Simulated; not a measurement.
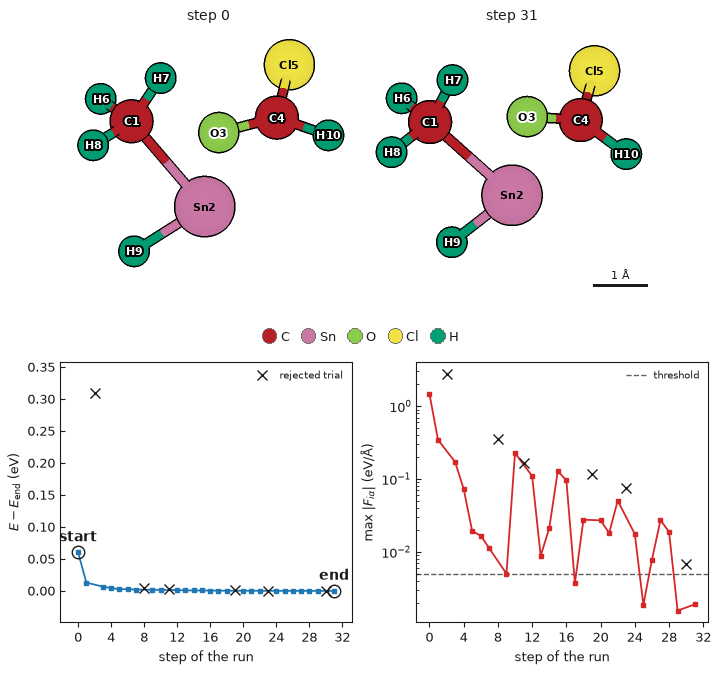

First and last geometry of a relaxation of C$_{2}$H$_{5}$ClOSn, with the history of the run. Style: ball-and-stick. Shown from a free direction.

The start comes from PBE-D4/def2-SVP.

Method: RKS PBE0-D4/def2-TZVP.

Input file:
```yaml
crystal:
  periodic: [false, false, false]
  atoms:
    - {symbol: C, position_ang: [-1.299622, -1.013711, 1.064426]}
    - {symbol: Sn, position_ang: [0.789947, -0.284693, 1.360960]}
    - {symbol: O, position_ang: [0.714208, 0.454413, -1.074996]}
    - {symbol: C, position_ang: [1.020901, 1.576225, -1.398505]}
    - {symbol: Cl, position_ang: [0.937283, 2.146827, -3.046948]}
    - {symbol: H, position_ang: [-1.428591, -1.407672, 0.036365]}
    - {symbol: H, position_ang: [-2.045611, -0.217568, 1.256537]}
    - {symbol: H, position_ang: [-1.483612, -1.849149, 1.773307]}
    - {symbol: H, position_ang: [1.491739, -1.821628, 0.729864]}
    - {symbol: H, position_ang: [1.386458, 2.365956, -0.698109]}
basis:
  gaussian: {orbitals: def2-TZVP}
hamiltonian: {xc: pbe0, dispersion: d4}
relax: {f_tol: 0.005, max_steps: 150}
```

Command:
```bash
dft run in.yaml --threads 4 --pin off --events-out ev --progress --plain --max-ram 10444MiB
```

**Read the history and describe the run.**

It converged. H10 moves most after the best rigid fit: 0.45 Å. By element the largest moves are H 0.45 Å, O 0.35 Å, Sn 0.24 Å, Cl 0.14 Å, C 0.11 Å. Near-neighbour distances that change, for instance: Sn2–C4 3.336 → 3.289 Å, C1–Sn2 2.233 → 2.189 Å, Sn2–H9 1.804 → 1.778 Å, C4–Cl5 1.746 → 1.724 Å. Over 25 accepted moves (31 points after the start) the energy falls by 0.060 eV. The largest force component goes from 1.5 to 0.0019 eV/Å. The line search rejected the trial steps at points 2, 8, 11, 19, 23, 30 of the run, counted from 0. The forces were under the threshold at step 17 (counted from 0), but the run went on from there. Cost: 2.1 min on 4 threads of Arm Neoverse V1, on a shared host.
